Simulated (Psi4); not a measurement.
**Geometry relaxation of AsF3 (part 1 of 2)**

AsF3 (arsenic trifluoride), computed with MP2/6-31G*, RHF (Psi4 1.11).

The atoms were displaced at random from an optimised geometry.

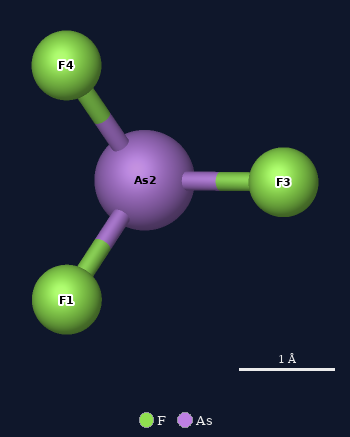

**Figure 1.** The structure as given in the input (ball-and-stick view, seen at a tilt; atoms are numbered from 1 in the order of the input). Bond lengths as drawn: As–F 1.68 to 1.73 Å.

**Input file (asf3_ase.py)**
```python
import numpy as np
from ase.calculators.psi4 import Psi4
from ase.io import read
from ase.optimize import FIRE

atoms = read('asf3.xyz')
calc = Psi4(atoms=atoms, method='mp2', basis='6-31G*', memory='1600MB', num_threads=1, charge=0, multiplicity=1, label='psi4-calc')
calc.psi4.set_options({'freeze_core': 'true', 'df_basis_scf': 'def2-universal-jkfit'})
atoms.calc = calc

opt = FIRE(atoms)
done = opt.run(fmax=0.05, steps=60)
print('converged:', done)
for s, p in zip(atoms.symbols, atoms.positions):
    print(f'{s:2s} {p[0]:12.6f} {p[1]:12.6f} {p[2]:12.6f}')
```

**File asf3.xyz**
```
4
AsF3
F     -0.476840     0.366201     1.345734
As    -0.430286    -0.482295    -0.161101
F      1.221341    -0.946204    -0.112051
F     -0.292065     0.944767    -1.044431
```

Machine: 1 thread of Intel Xeon @ 2.50GHz (Skylake/Cascade Lake), 12 GiB of memory available, shared host.

Launch command:
```bash
python asf3_ase.py
```

**The program's output**
```
gradient() will perform analytic gradient computation.
    SCF Algorithm Type (re)set to DF.

   => Loading Basis Set <=

    Name: 6-31G*
    Role: ORBITAL
    Keyword: BASIS

         ---------------------------------------------------------
                                   SCF
                              RHF Reference
                        1 Threads,   1525 MiB Core
         ---------------------------------------------------------

  ==> Geometry <==

    Molecular point group: c1
    Full point group: C1

    Geometry (in Angstrom), charge = 0, multiplicity = 1:

       Center              X                  Y                   Z               Mass
    ------------   -----------------  -----------------  -----------------  -----------------
         F           -0.276960912027     0.543498946838     1.446670717416    18.998403162730
         AS          -0.266972049853    -0.255254137188    -0.084493323281    74.921594570000
         F            1.401773672111    -0.696809003856    -0.058033089291    18.998403162730
         F           -0.071988924874     1.159923445253    -1.055432018341    18.998403162730

  Running in c1 symmetry.

  Rotational constants: A =      0.19255  B =      0.19075  C =      0.13365 [cm^-1]
  Rotational constants: A =   5772.55080  B =   5718.58475  C =   4006.68667 [MHz]
  Nuclear repulsion =  322.939096862716781

  Charge       = 0
  Multiplicity = 1
  Electrons    = 60
  Nalpha       = 30
  Nbeta        = 30

  ==> Algorithm <==

  SCF Algorithm Type is DF.
  DIIS enabled.
  MOM disabled.
  Fractional occupation disabled.
  Guess Type is SAD.
  Energy threshold   = 1.00e-10
  Density threshold  = 1.00e-10
  Integral threshold = 1.00e-12

  ==> Primary Basis <==

  Basis Set: 6-31G*
    Blend: 6-31G*
    Number of shells: 30
    Number of basis functions: 80
    Number of Cartesian functions: 80
    Spherical Harmonics?: false
    Max angular momentum: 2

   => Loading Basis Set <=

    Name: DEF2-UNIVERSAL-JKFIT
    Role: JKFIT
    Keyword: DF_BASIS_SCF

  ==> Integral Setup <==

  DFHelper Memory: AOs need 0.037 GiB; user supplied 1.118 GiB.
  SCF_SUBTYPE=INCORE selected. In-core MEM_DF algorithm will be used.
  Using in-core AOs.

  ==> MemDFJK: Density-Fitted J/K Matrices <==

    J tasked:                   Yes
    K tasked:                   Yes
    wK tasked:                   No
    Memory [MiB]:              1144
    Algorithm:                 Core
    Schwarz Cutoff:           1E-12
    Mask sparsity (%):       0.8125
    Fitting Condition:        1E-10

   => Auxiliary Basis Set <=

  Basis Set: DEF2-UNIVERSAL-JKFIT
    Blend: DEF2-UNIVERSAL-JKFIT
    Number of shells: 135
    Number of basis functions: 650
    Number of Cartesian functions: 650
    Spherical Harmonics?: false
    Max angular momentum: 5

  Minimum eigenvalue in the overlap matrix is 6.3227922975E-04.
  Reciprocal condition number of the overlap matrix is 1.1027887863E-04.
    Using symmetric orthogonalization.

  ==> Pre-Iterations <==

  SCF Guess: Superposition of Atomic Densities via on-the-fly atomic UHF (no occupation information).

   -------------------------
    Irrep   Nso     Nmo
   -------------------------
     A         80      80
   -------------------------
    Total      80      80
   -------------------------

  ==> Iterations <==

                           Total Energy        Delta E     RMS |[F,P]|

   @DF-RHF iter SAD: -2527.72565877801389   -2.52773e+03   0.00000e+00
   @DF-RHF iter   1: -2531.61810160435971   -3.89244e+00   2.80838e-02 ADIIS/DIIS
   @DF-RHF iter   2: -2532.06430432543402   -4.46203e-01   1.77170e-02 ADIIS/DIIS
   @DF-RHF iter   3: -2532.28221485737640   -2.17911e-01   1.50361e-03 ADIIS/DIIS
   @DF-RHF iter   4: -2532.28455331769783   -2.33846e-03   2.91347e-04 ADIIS/DIIS
   @DF-RHF iter   5: -2532.28474470932588   -1.91392e-04   4.27073e-05 DIIS
   @DF-RHF iter   6: -2532.28475325350018   -8.54417e-06   5.99253e-06 DIIS
   @DF-RHF iter   7: -2532.28475357350953   -3.20009e-07   1.68730e-06 DIIS
   @DF-RHF iter   8: -2532.28475359270669   -1.91972e-08   2.81028e-07 DIIS
   @DF-RHF iter   9: -2532.28475359334516   -6.38465e-10   9.05524e-08 DIIS
   @DF-RHF iter  10: -2532.28475359338836   -4.32010e-11   3.94658e-08 DIIS
   @DF-RHF iter  11: -2532.28475359339518   -6.82121e-12   5.75847e-09 DIIS
   @DF-RHF iter  12: -2532.28475359339654   -1.36424e-12   1.16958e-09 DIIS
   @DF-RHF iter  13: -2532.28475359339791   -1.36424e-12   2.38902e-10 DIIS
   @DF-RHF iter  14: -2532.28475359339473    3.18323e-12   5.09266e-11 DIIS
  Energy and wave function converged.

  ==> Post-Iterations <==

    Orbital Energies [Eh]
    ---------------------

    Doubly Occupied:

       1A   -432.749912     2A    -56.486451     3A    -50.336593
       4A    -50.336586     5A    -50.335238     6A    -26.316436
       7A    -26.316295     8A    -26.316096     9A     -8.192566
      10A     -6.045512    11A     -6.045487    12A     -6.039712
      13A     -2.262038    14A     -2.262013    15A     -2.253529
      16A     -2.253487    17A     -2.249531    18A     -1.620114
      19A     -1.580808    20A     -1.580391    21A     -0.878395
      22A     -0.723603    23A     -0.722994    24A     -0.706553
      25A     -0.671839    26A     -0.671362    27A     -0.639964
      28A     -0.639519    29A     -0.637168    30A     -0.481012

    Virtual:

      31A      0.098267    32A      0.099597    33A      0.189712
      34A      0.265003    35A      0.394357    36A      0.395155
      37A      0.405377    38A      0.703205    39A      0.704670
      40A      0.705324    41A      0.944168    42A      0.944688
      43A      1.435198    44A      1.435243    45A      1.466239
      46A      1.490183    47A      1.527854    48A      1.530049
      49A      1.579298    50A      1.645514    51A      1.663082
      52A      1.664409    53A      1.827224    54A      1.830182
      55A      2.070039    56A      2.085581    57A      2.099249
      58A      2.103551    59A      2.104341    60A      2.114415
      61A      2.117461    62A      2.123910    63A      2.123961
      64A      2.142227    65A      2.367050    66A      2.367114
      67A      2.415707    68A      2.873401    69A      2.914288
      70A      2.920155    71A      4.239355    72A      4.241232
      73A      4.295561    74A      4.303010    75A      4.303350
      76A      4.498032    77A      4.498491    78A      4.797690
      79A      4.988148    80A     91.240849

    Final Occupation by Irrep:
              A
    DOCC [    30 ]
    NA   [    30 ]
    NB   [    30 ]

  @DF-RHF Final Energy: -2532.28475359339473

   => Energetics <=

    Nuclear Repulsion Energy =            322.9390968627167808
    One-Electron Energy =               -4173.7452939605809661
    Two-Electron Energy =                1318.5214435044695165
    Total Energy =                      -2532.2847535933947256

Computation Completed

Properties will be evaluated at   0.000000,   0.000000,   0.000000 [a0]

Properties computed using the SCF density matrix

 Multipole Moments:

 ------------------------------------------------------------------------------------
     Multipole            Electronic (a.u.)      Nuclear  (a.u.)        Total (a.u.)
 ------------------------------------------------------------------------------------

 L = 1.  Multiply by 2.5417464519 to convert [e a0] to [Debye]
 Dipole X            :         -2.0292668            1.2573045           -0.7719623
 Dipole Y            :         -1.9378133            1.2021190           -0.7356943
 Dipole Z            :         -0.6409269            0.3979212           -0.2430057
 Magnitude           :                                                    1.0937202

 ------------------------------------------------------------------------------------

	total time  =          1 seconds =       0.02 minutes

  //>>>>>>>>>>>>>>>>>>>>>>>>>>>>>>>>>>>//
  //               DFMP2               //
  //<<<<<<<<<<<<<<<<<<<<<<<<<<<<<<<<<<<//

   => Loading Basis Set <=

    Name: (6-31G* AUX)
    Role: RIFIT
    Keyword: DF_BASIS_MP2

	 --------------------------------------------------------
	                          DF-MP2
	      2nd-Order Density-Fitted Moller-Plesset Theory
	              RMP2 Wavefunction,   1 Threads

	 --------------------------------------------------------

   => Auxiliary Basis Set <=

  Basis Set: (6-31G* AUX)
    Blend: CC-PVDZ-RI
    Number of shells: 84
    Number of basis functions: 282
    Number of Cartesian functions: 343
    Spherical Harmonics?: true
    Max angular momentum: 4

	 --------------------------------------------------------
	                 NBF =    80, NAUX =   282
	 --------------------------------------------------------
	   CLASS    FOCC     OCC    AOCC    AVIR     VIR    FVIR
	   PAIRS      12      30      18      50      50       0
	 --------------------------------------------------------

  DFHelper Memory: AOs need 0.037 GiB; user supplied 1.118 GiB.
  SCF_SUBTYPE=INCORE selected. In-core MEM_DF algorithm will be used.
  Using in-core AOs.

         ------------------------------------------------------------
                                     CPHF
         ------------------------------------------------------------

  ==> Geometry <==

    Molecular point group: c1
    Full point group: C1

    Geometry (in Angstrom), charge = 0, multiplicity = 1:

       Center              X                  Y                   Z               Mass
    ------------   -----------------  -----------------  -----------------  -----------------
         F           -0.276960912027     0.543498946838     1.446670717416    18.998403162730
         AS          -0.266972049853    -0.255254137188    -0.084493323281    74.921594570000
         F            1.401773672111    -0.696809003856    -0.058033089291    18.998403162730
         F           -0.071988924874     1.159923445253    -1.055432018341    18.998403162730

  Nuclear repulsion =  322.939096862716781
  Reference energy  = -2532.284753593394726

  ==> Basis Set <==

  Basis Set: 6-31G*
    Blend: 6-31G*
    Number of shells: 30
    Number of basis functions: 80
    Number of Cartesian functions: 80
    Spherical Harmonics?: false
    Max angular momentum: 2

   Number of roots    =         1
   Preconditioning    =    JACOBI
   Convergence cutoff =     1E-06
   Maximum iterations =       100

  ==> MemDFJK: Density-Fitted J/K Matrices <==

    J tasked:                   Yes
    K tasked:                   Yes
    wK tasked:                   No
    Memory [MiB]:              1144
    Algorithm:                 Core
    Schwarz Cutoff:           1E-12
    Mask sparsity (%):       0.8125
    Fitting Condition:        1E-10

   => Auxiliary Basis Set <=

  Basis Set: DEF2-UNIVERSAL-JKFIT
    Blend: DEF2-UNIVERSAL-JKFIT
    Number of shells: 135
    Number of basis functions: 650
    Number of Cartesian functions: 650
    Spherical Harmonics?: false
    Max angular momentum: 5

  ==> CPHF Iterations <==

  => Iterations <=

             Iter  Converged  Remaining    Residual
  CGR           1          0          1   1.171E-01
  CGR           2          0          1   4.497E-02
  CGR           3          0          1   1.941E-02
  CGR           4          0          1   2.889E-03
  CGR           5          0          1   6.356E-04
  CGR           6          0          1   8.356E-05
  CGR           7          0          1   1.637E-05
  CGR           8          0          1   6.186E-06
  CGR           9          0          1   1.520E-06
  CGR          10          1          0   3.850E-07

    CGRSolver converged.

  ==> DFCorrGrad: Density-Fitted Correlated Gradients <==

    Integrals threads:           1
    Memory [GiB]:            1.118
    Schwarz Cutoff:          0E+00
    Fitting Condition:       1E-10

   => Auxiliary Basis Set <=

  Basis Set: DEF2-UNIVERSAL-JKFIT
    Blend: DEF2-UNIVERSAL-JKFIT
    Number of shells: 135
    Number of basis functions: 650
    Number of Cartesian functions: 650
    Spherical Harmonics?: false
    Max angular momentum: 5

	-----------------------------------------------------------
	 ==================> DF-MP2 Energies <====================
	-----------------------------------------------------------
	 Reference Energy          =   -2532.2847535933947256 [Eh]
	 Singles Energy            =      -0.0000000000000000 [Eh]
	 Same-Spin Energy          =      -0.2400076813947508 [Eh]
	 Opposite-Spin Energy      =      -0.5517606294851747 [Eh]
	 Correlation Energy        =      -0.7917683108799254 [Eh]
	 Total Energy              =   -2533.0765219042746139 [Eh]
	-----------------------------------------------------------
	 ================> DF-SCS-MP2 Energies <==================
	-----------------------------------------------------------
	 SCS Same-Spin Scale       =       0.3333333333333333 [-]
	 SCS Opposite-Spin Scale   =       1.2000000000000000 [-]
	 SCS Same-Spin Energy      =      -0.0800025604649169 [Eh]
	 SCS Opposite-Spin Energy  =      -0.6621127553822096 [Eh]
	 SCS Correlation Energy    =      -0.7421153158471265 [Eh]
	 SCS Total Energy          =   -2533.0268689092417844 [Eh]
	-----------------------------------------------------------

  -Total Gradient:
     Atom            X                  Y                   Z
    ------   -----------------  -----------------  -----------------
       1        0.000010975474    -0.000350539549     0.000531222635
       2       -0.000160228733     0.000131009166     0.000198129470
       3       -0.000049822686     0.000180621024    -0.000020543593
       4        0.000199075939     0.000038909328    -0.000708808507

	total time  =          3 seconds =       0.05 minutes
```

The Psi4 run behind this (4 atoms in its input) took 2.6 min of wall time on one thread of Intel Xeon Platinum 8259CL (Skylake/Cascade Lake). The machine was shared, so the time is rough.
